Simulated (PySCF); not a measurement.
# C7H15PSi: what the fields show

```xyz
24

C     2.7230   -2.3611    1.2703
Si    1.6227   -1.0030    2.0215
P     2.9562    0.6949    2.6830
C     0.3810   -0.4362    0.7729
C    -0.3962    0.0149   -0.0324
C    -1.3483    0.5500   -0.9963
C    -1.0862    2.0525   -1.1597
C    -1.1622   -0.1690   -2.3377
C    -2.7683    0.3167   -0.4663
H     3.2559   -2.0033    0.3936
H     2.1277   -3.2178    0.9716
H     3.4625   -2.7008    1.9902
H     0.9002   -1.4852    3.2103
H     3.1794    1.1811    1.4076
H     1.9119    1.5760    2.8935
H    -1.7879    2.4795   -1.8732
H    -1.2031    2.5644   -0.2068
H    -0.0744    2.2263   -1.5199
H    -1.3292   -1.2378   -2.2225
H    -0.1532   -0.0185   -2.7153
H    -1.8692    0.2184   -3.0685
H    -2.9524   -0.7465   -0.3287
H    -3.4982    0.7099   -1.1711
H    -2.9035    0.8144    0.4914
```

Geometry: GFN2-xTB.

Method: PySCF, PBE0/pcSseg-1, SCF density, gas phase, non-relativistic.

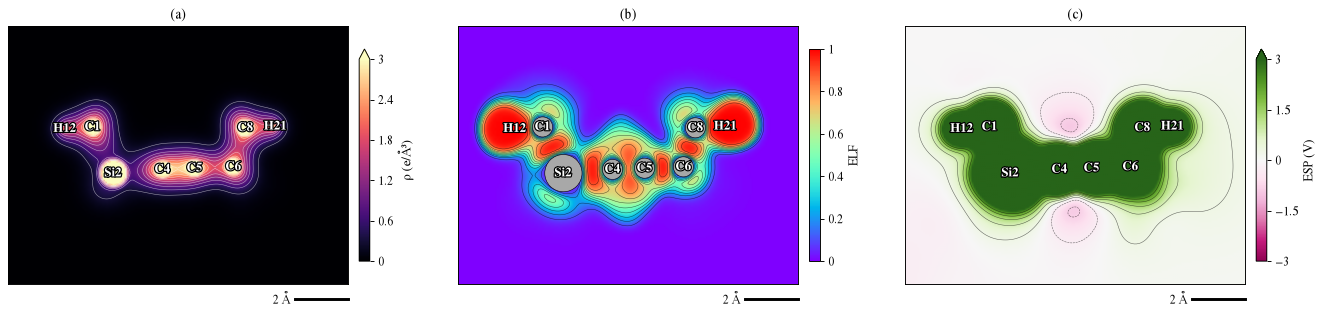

Figure 1. (a) electron density; (b) electron localisation function; (c) electrostatic potential on the plane of atoms C6, C8 and H21. Grey discs cover the atomic cores in the ELF map.

Interpret the plot.

Answer. The plane passes through C, Si and H nuclei. C–C (1.21 Å): ρ at the midpoint is about 2.7 e/Å³; the ELF peaks at about 0.85 between the atoms: a short, multiple covalent bond. C–Si (1.85 Å): ρ at the midpoint is about 0.92 e/Å³; the ELF peaks at about 0.95 between the atoms (a covalent bond). C–H (1.09 Å): the density is about 1.9 e/Å³ at the midpoint; the ELF climbs to about 1 towards the hydrogen, as it does in any bond to H: a covalent bond by its length. C–Si (1.90 Å): ρ at the midpoint is about 0.91 e/Å³; the ELF peaks at about 0.95 between the atoms; a shared electron pair. In this plane, outside the dense part of the molecule, the potential is most negative (−0.9 V) near C4.

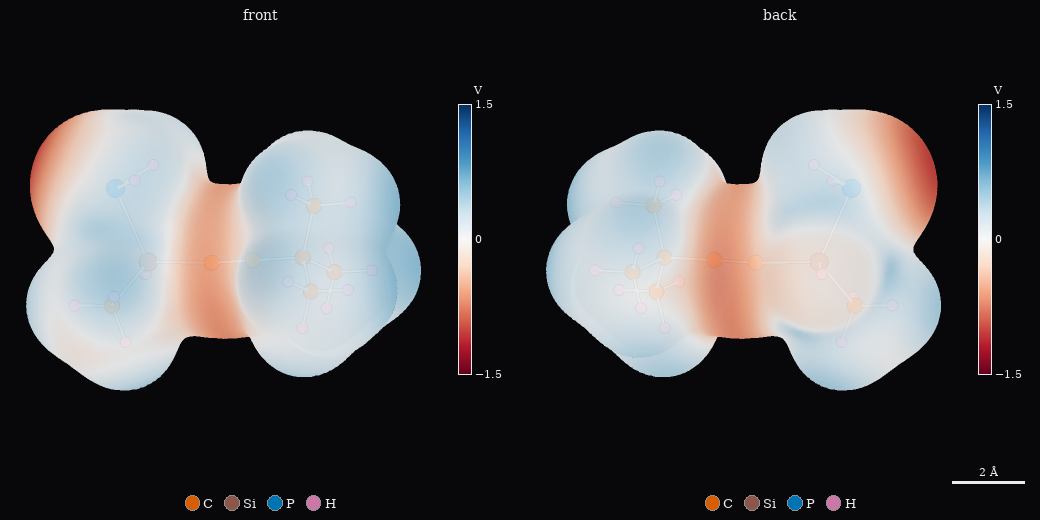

Figure 2. The molecular electrostatic potential painted on the density surface at 0.001 e/bohr³, seen from the front and from behind; the colour scale runs from red (negative) to blue (positive).

Where is the surface potential most negative and most positive?

Answer. The most negative region (about −1.0 V) lies over P3, the most positive (about +0.6 V) over H16, H21 and H23.

The PBE0/pcSseg-1 NMR shielding run behind this (24 atoms in its input) took 4.4 min of wall time on one thread of Intel Xeon at 2.5 GHz, with a peak memory of 1.3 GiB. The host was shared with other jobs.
